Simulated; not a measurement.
**Ge2Au (element-swapped structure): how the settings move a single-point run**

How sensitive is a single-point run of Ge2Au (element-swapped structure) to its settings? A reference run comes first, then three runs with altered input.

Computed with an electronic-structure code (reference: DFT PBE, plane waves, PAW, scalar-relativistic, no spin polarisation, unless a step's input says otherwise).

1 further run of the same task is left out (set aside as unsound or not needed).

**1. Starting point**

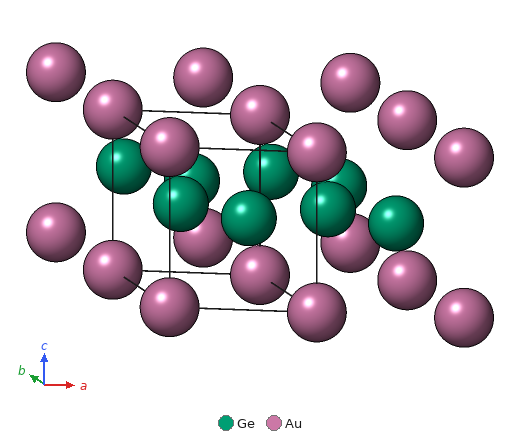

Start, viewed slightly off an axis; germanium teal, gold pink. 2×2×1 cells are drawn. Atoms on the faces are drawn again on the opposite ones.

As a file:

```xyz
3
Lattice="3.7582 0.0000 0.0000 -1.8791 3.2547 0.0000 0.0000 0.0000 4.2130" Properties=species:S:1:pos:R:3 pbc="T T T"
Ge   -0.0002    2.1699    2.1065
Ge    1.8789    1.0848    2.1065
Au    0.0000    0.0000    0.0000
```

**2. The reference run**

Contents of input.yaml:

```yaml
crystal:
  lattice:
    - [3.758185, 0.0, 0.0]
    - [-1.879093, 3.254684, 0.0]
    - [0.0, 0.0, 4.212997]
  atoms:
    - { symbol: Ge, position: [0.3333, 0.6667, 0.5] }
    - { symbol: Ge, position: [0.6666, 0.3333, 0.5] }
    - { symbol: Au, position: [0.0, 0.0, 0.0] }
  symmetry: { tolerance: 0.0003 }
kpoints:
  mp_grid: { grid: [6, 6, 4], shift: [0, 0, 0] }
magnetization:
  spin_polarized: false
scf:
  occupations: { method: fermi_dirac }
hamiltonian:
  pseudopotentials: { kind: paw }
  xc: pbe
basis:
  ecutwfc: 420
output:
  forces: true
  stress: true
  eigenvalues: true
```

The run is started by

```bash
> dft run input.yaml --threads 1 --pin off --max-ram 2560MiB --backend cpu --events-out ev --progress --plain --runs-dir out
```

Standard output, cut to the lines that bear on the results:

```text
Warning: the atoms were moved onto the symmetric positions of the space group found under crystal.symmetry.tolerance 3.0e-4 (fractional; no operation is sought that the atoms, as they stand in a round, miss by more than twice it, and no atom is moved by as much as it), and the run uses [...]
Warning: RAYON_NUM_THREADS=1 ignored (pool sized by the plan → 1); use --threads N
[...]
Pseudopotentials: kind: paw
Pseudopotential: Ge, paw, valence charge 14, recommended cutoff 420 eV (normal), Ge.paw
Pseudopotential: Au, paw, valence charge 19, recommended cutoff 420 eV (normal), Au.paw
Functional definition: PBE
[...]
Crystal: 3 atoms, lattice volume = 51.532 Å³
Basis set: ecut = 420 eV, 1011 PW (Γ), exchange–correlation on 54×54×60 points (8 copies of the dense FFT grid, shifted against one another)
Bands: 29, of which v1, the nominal top of the filled ones, is band 24 counted from 1 (23 counted from 0)
Symmetry: 24 space group operations
Space group: P6/mmm (ITA 191), of the structure as read, at distance tolerance 1.1e-3 Å
k-points: 21 of 144
[...]
SCF iter   1: F=—  HF=-21736.489992 eV  |F-HF|=—  |Δ(HF+E_count)|=         —  Δρ=3.31e-3  dr2=9.33e-3  ethr=1.77e-3  ⟨swp⟩=5.7  Hψ=2342  notcnv=0
[...]
SCF iter   7: F=-21736.489151 eV  HF=-21736.489151 eV  |F-HF|=2.90e-8  |Δ(HF+E_count)|=   1.58e-7  Δρ=1.01e-5  dr2=8.65e-8  ethr=2.13e-10  ⟨swp⟩=3.3  Hψ=2264  notcnv=0
[...]
SCF converged after 7 iterations
Free energy (F): -21736.489151 eV
[...]
E sigma→0 (E₀):  -21736.467831 eV
Entropy (-TS):   -0.042640 eV (-14.213 meV/atom)
Fermi energy:    15.308852 eV
[...]
--- Forces (eV/Å), atoms counted from 1 ---
  atom   1  Ge    -0.00000000    -0.00000000     0.00000000
  atom   2  Ge     0.00000000     0.00000000     0.00000000
  atom   3  Au     0.00000000     0.00000000     0.00000000
[...]
--- Stress (GPa, compression-positive) ---
       42.274102      -0.000000       0.000000
        0.000000      42.274102       0.000000
        0.000000       0.000000       6.033842
  P = ⅓ Tr σ = 30.1940 GPa (301.940 kbar)
--- Band table (eV; the first three rows and the last of 21) ---
[...]
```

It took 2.5 s on 1 thread of Arm Neoverse V1, shared host; peak memory 0.32 GiB.

**3. Variant: mp_grid.shift [0.5, 0.5, 0.5], chi_scale 0.3, hubbard.sites [{species: Au, l: d, u_eff: 6.0}], hubbard.double_counting fll**

input.yaml: that of step 2 with these lines changed.

```diff
@@ -11,3 +11,3 @@
 kpoints:
-  mp_grid: { grid: [6, 6, 4], shift: [0, 0, 0] }
+  mp_grid: { grid: [6, 6, 4], shift: [0.5, 0.5, 0.5] }
 magnetization:
@@ -16,2 +16,3 @@
   occupations: { method: fermi_dirac }
+  initial_density: { chi_scale: 0.3 }
 hamiltonian:
@@ -19,2 +20,3 @@
   xc: pbe
+  hubbard: { sites: [{ species: Au, l: d, u_eff: 6.0 }], double_counting: fll }
 basis:
```

The run is started by

```bash
> dft run input.yaml --threads 1 --pin off --max-ram 2560MiB --backend cpu --events-out ev --progress --plain --runs-dir out
```

Standard output, cut to the lines that bear on the results:

```text
Warning: the atoms were moved onto the symmetric positions of the space group found under crystal.symmetry.tolerance 3.0e-4 (fractional; no operation is sought that the atoms, as they stand in a round, miss by more than twice it, and no atom is moved by as much as it), and the run uses [...]
Warning: crystal.symmetry: narrowed to the stabiliser of the k-point mesh — unitary ops 24 → 8; excluded 16 operations that carry a point of the 6×6×4 mesh (shift [0.5, 0.5, 0.5]) off the mesh (the run samples exactly the mesh kpoints.mp_grid names, as under crystal.symmetry.detect: [...]
Warning: RAYON_NUM_THREADS=1 ignored (pool sized by the plan → 1); use --threads N
Ge: projections on atomic orbitals take those of the free atom [Ar] 3d10 4s2 4p2, of charge +0.00 (hamiltonian.pseudopotentials.projection_atoms); the dataset's partial waves leave at most 1.2e-6 of an orbital's norm unspanned inside its sphere
Au: projections on atomic orbitals take those of the free atom [Kr 4d10 4f14] 5s2 5p6 5d10 6s1, of charge +0.00 (hamiltonian.pseudopotentials.projection_atoms); the dataset's partial waves leave at most 9.9e-5 of an orbital's norm unspanned inside its sphere
[...]
Crystal: 3 atoms, lattice volume = 51.532 Å³
Basis set: ecut = 420 eV, 1011 PW (Γ), exchange–correlation on 54×54×60 points (8 copies of the dense FFT grid, shifted against one another)
Bands: 29, of which v1, the nominal top of the filled ones, is band 24 counted from 1 (23 counted from 0)
Symmetry: 8 space group operations
k-points: 24 of 144
[...]
SCF iter   1: F=—  HF=-21752.860248 eV  |F-HF|=—  |Δ(HF+E_count)|=         —  Δρ=2.88e-1  dr2=9.65e1  ethr=3.10e-3  ⟨swp⟩=5.6  Hψ=2878  notcnv=0
[...]
SCF iter  10: F=-21735.728919 eV  HF=-21735.728919 eV  |F-HF|=1.12e-9  |Δ(HF+E_count)|=   9.37e-8  Δρ=9.13e-6  dr2=5.47e-8  ethr=2.13e-10  ⟨swp⟩=4.5  Hψ=3337  notcnv=0
[...]
SCF converged after 10 iterations
Free energy (F): -21735.728919 eV
[...]
E sigma→0 (E₀):  -21735.701568 eV
Entropy (-TS):   -0.054701 eV (-18.234 meV/atom)
Fermi energy:    15.252051 eV
[...]
--- Forces (eV/Å), atoms counted from 1 ---
  atom   1  Ge    -0.00032016     0.00018484     0.00000000
  atom   2  Ge     0.00032016    -0.00018484     0.00000000
  atom   3  Au     0.00000000     0.00000000     0.00000000
[...]
--- Stress (GPa, compression-positive) ---
       41.619166       0.948553       0.000000
        0.948553      42.714461       0.000000
        0.000000       0.000000      13.465233
  P = ⅓ Tr σ = 32.5996 GPa (325.996 kbar)
--- Band table (eV; the first three rows and the last of 24) ---
[...]
Occupation matrices written to <dir>
```

It took 5 s on 1 thread of Arm Neoverse V1, shared host; peak memory 0.34 GiB.

Changing the k-point mesh, start and Hubbard U moves the energy by +253.4 meV/atom, and the pressure goes from 30.2 to 32.6 GPa. The U term adds an energy of its own, so the shift says nothing about which run is better. Cost: 10 SCF cycles against 7, 5 s against 2.5 s.

**4. Variant: hubbard.sites [{species: Au, l: d, u_eff: 3.0}], hubbard.double_counting fll, ecutwfc 25.7 Ry**

input.yaml: that of step 2 with these lines changed.

```diff
@@ -19,4 +19,5 @@
   xc: pbe
+  hubbard: { sites: [{ species: Au, l: d, u_eff: 3.0 }], double_counting: fll }
 basis:
-  ecutwfc: 420
+  ecutwfc: "25.7 Ry"
 output:
@@ -25 +26,5 @@
   eigenvalues: true
+  write_density: true
+  write_potential: true
+  elf: true
+  volumetric_format: npy
```

The run is started by

```bash
> dft run input.yaml --threads 1 --pin off --max-ram 2560MiB --backend cpu --events-out ev --progress --plain --runs-dir out
```

Standard output, cut to the lines that bear on the results:

```text
Warning: the atoms were moved onto the symmetric positions of the space group found under crystal.symmetry.tolerance 3.0e-4 (fractional; no operation is sought that the atoms, as they stand in a round, miss by more than twice it, and no atom is moved by as much as it), and the run uses [...]
Warning: basis.ecutwfc = 349.6663132609458 eV is below the records' recommended 420 eV, and the density's cutoff is lower with it unless basis.ecutrho_ratio is high enough to keep the records' density cutoff: compare with a run at a higher cutoff
Warning: RAYON_NUM_THREADS=1 ignored (pool sized by the plan → 1); use --threads N
Ge: projections on atomic orbitals take those of the free atom [Ar] 3d10 4s2 4p2, of charge +0.00 (hamiltonian.pseudopotentials.projection_atoms); the dataset's partial waves leave at most 1.2e-6 of an orbital's norm unspanned inside its sphere
Au: projections on atomic orbitals take those of the free atom [Kr 4d10 4f14] 5s2 5p6 5d10 6s1, of charge +0.00 (hamiltonian.pseudopotentials.projection_atoms); the dataset's partial waves leave at most 9.9e-5 of an orbital's norm unspanned inside its sphere
[...]
[... 1 set-up line as earlier in the session ...]
[...]
Bands: 29, of which v1, the nominal top of the filled ones, is band 24 counted from 1 (23 counted from 0)
[... 2 set-up lines as earlier in the session ...]
k-points: 21 of 144
[...]
SCF iter   1: F=—  HF=-21739.269563 eV  |F-HF|=—  |Δ(HF+E_count)|=         —  Δρ=1.18e-1  dr2=1.42e1  ethr=3.10e-3  ⟨swp⟩=5.8  Hψ=2310  notcnv=0
[...]
SCF iter  10: F=-21736.075454 eV  HF=-21736.075454 eV  |F-HF|=1.41e-9  |Δ(HF+E_count)|=   3.09e-8  Δρ=4.38e-6  dr2=1.33e-8  ethr=2.13e-10  ⟨swp⟩=8.3  Hψ=3575  notcnv=0
[...]
SCF converged after 10 iterations
Free energy (F): -21736.075454 eV
[...]
E sigma→0 (E₀):  -21736.053205 eV
Entropy (-TS):   -0.044498 eV (-14.833 meV/atom)
Fermi energy:    15.208363 eV
[...]
--- Forces (eV/Å), atoms counted from 1 ---
  atom   1  Ge     0.00000000    -0.00000000     0.00000000
  atom   2  Ge     0.00000000     0.00000000     0.00000000
  atom   3  Au    -0.00000000    -0.00000000     0.00000000
[...]
--- Stress (GPa, compression-positive) ---
       42.617644       0.000000       0.000000
        0.000000      42.617644       0.000000
        0.000000       0.000000       8.409752
  P = ⅓ Tr σ = 31.2150 GPa (312.150 kbar)
--- Band table (eV; the first three rows and the last of 21) ---
[...]
Occupation matrices written to <dir>
```

It took 3.9 s on 1 thread of Arm Neoverse V1, shared host; peak memory 0.31 GiB.

Changing the Hubbard U and cutoff moves the energy by +137.9 meV/atom, and the pressure goes from 30.2 to 31.2 GPa. The U term adds an energy of its own, so the shift says nothing about which run is better. The log warns that the cutoff is under what these potentials recommend, so the shift holds truncation error.

**5. Variant: chi_scale 0.0, n_extra_bands 4, accuracy low**

input.yaml: that of step 2 with these lines changed.

```diff
@@ -16,2 +16,4 @@
   occupations: { method: fermi_dirac }
+  initial_density: { chi_scale: 0.0 }
+  n_extra_bands: 4
 hamiltonian:
@@ -25 +27,6 @@
   eigenvalues: true
+  write_density: true
+  write_potential: true
+  elf: true
+  volumetric_format: npy
+accuracy: low
```

The run is started by

```bash
> dft run input.yaml --threads 1 --pin off --max-ram 2560MiB --backend cpu --events-out ev --progress --plain --runs-dir out
```

Standard output, cut to the lines that bear on the results:

```text
Warning: the atoms were moved onto the symmetric positions of the space group found under crystal.symmetry.tolerance 3.0e-4 (fractional; no operation is sought that the atoms, as they stand in a round, miss by more than twice it, and no atom is moved by as much as it), and the run uses [...]
Warning: RAYON_NUM_THREADS=1 ignored (pool sized by the plan → 1); use --threads N
scf.n_extra_bands = 4 over 24 filled bands (N_el = 47.0): the run solves 28 bands
[...]
[... 4 set-up lines as earlier in the session ...]
[...]
Crystal: 3 atoms, lattice volume = 51.532 Å³
Basis set: ecut = 420 eV, 1011 PW (Γ), exchange–correlation on 54×54×60 points (8 copies of the dense FFT grid, shifted against one another)
Bands: 28, of which v1, the nominal top of the filled ones, is band 24 counted from 1 (23 counted from 0)
[... 2 set-up lines as earlier in the session ...]
k-points: 21 of 144
[...]
SCF iter   1: F=—  HF=-21737.165959 eV  |F-HF|=—  |Δ(HF+E_count)|=         —  Δρ=6.37e-2  dr2=3.27e0  ethr=3.10e-3  ⟨swp⟩=5.5  Hψ=2172  notcnv=0
[...]
SCF iter   9: F=-21736.489151 eV  HF=-21736.489151 eV  |F-HF|=1.81e-8  |Δ(HF+E_count)|=   2.76e-8  Δρ=8.04e-6  dr2=5.59e-8  ethr=2.13e-10  ⟨swp⟩=8.8  Hψ=3720  notcnv=0
[...]
SCF converged after 9 iterations
Free energy (F): -21736.489151 eV
[...]
E sigma→0 (E₀):  -21736.467830 eV
Entropy (-TS):   -0.042641 eV (-14.214 meV/atom)
Fermi energy:    15.308897 eV
[...]
--- Forces (eV/Å), atoms counted from 1 ---
  atom   1  Ge    -0.00000000    -0.00000000     0.00000000
  atom   2  Ge     0.00000000     0.00000000     0.00000000
  atom   3  Au    -0.00000000     0.00000000     0.00000000
[...]
--- Stress (GPa, compression-positive) ---
       42.273130       0.000000       0.000000
        0.000000      42.273130       0.000000
        0.000000       0.000000       6.033568
  P = ⅓ Tr σ = 30.1933 GPa (301.933 kbar)
--- Band table (eV; the first three rows and the last of 21) ---
[...]
```

Run time: 3.2 s. Hardware: 1 thread of Arm Neoverse V1, shared host; peak memory 0.3 GiB.

The changed input (start, band count and accuracy level) leaves the energy the same to the digits printed.

**6. Comparison**

| run | ending | energy change | pressure (GPa) | gap (eV) | force (eV/Å) | cycles | time |
| --- | --- | --- | --- | --- | --- | --- | --- |
| reference | converged | 0 | 30.2 | 0.00 | 0.00 | 7 | 2.5 s |
| 1: mp_grid.shift [0.5, 0.5, 0.5], chi_scale 0.3, hubbard.sites [{species: Au, l: d, u_eff: 6.0}], hubbard.double_counting fll | converged | +253.4 meV/atom (U changed: no physical gain or loss) | 32.6 | 0.00 | 0.00 | 10 | 5 s |
| 2: hubbard.sites [{species: Au, l: d, u_eff: 3.0}], hubbard.double_counting fll, ecutwfc 25.7 Ry | converged | +137.9 meV/atom (U changed: no physical gain or loss) | 31.2 | 0.00 | 0.00 | 10 | 3.9 s |
| 3: chi_scale 0.0, n_extra_bands 4, accuracy low | converged | 0.0 meV/atom | 30.2 | 0.00 | 0.00 | 9 | 3.2 s |

Times don't compare one to one where runs were asked for different outputs or read a saved state (see the inputs); cycles may leave out searches for a lower state.

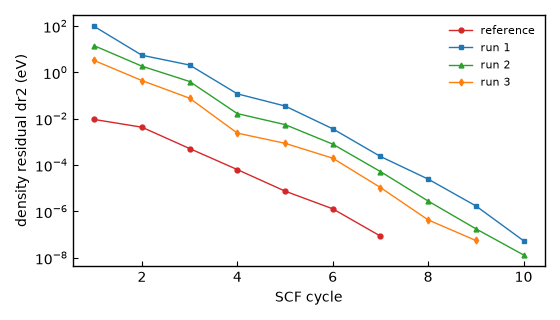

Residual by cycle in the longest SCF loop of each run; runs are numbered as in the table.

«chi_scale 0.0, n_extra_bands 4, accuracy low» leaves the energy as it was. Run 2 ran under the cutoff that the potentials recommend, as the log warns, so basis error is mixed into its values. A changed U is a change of model: its shifts are not errors of convergence. The structure is not at rest: the sound run finds 30 GPa, so these are no properties of the relaxed crystal. 

The reference has limits of its own: it is run without spin, though an odd electron count or open d shells could carry moments; its mesh is coarse for a cell with so small a gap or none; the structure is made up and not relaxed.
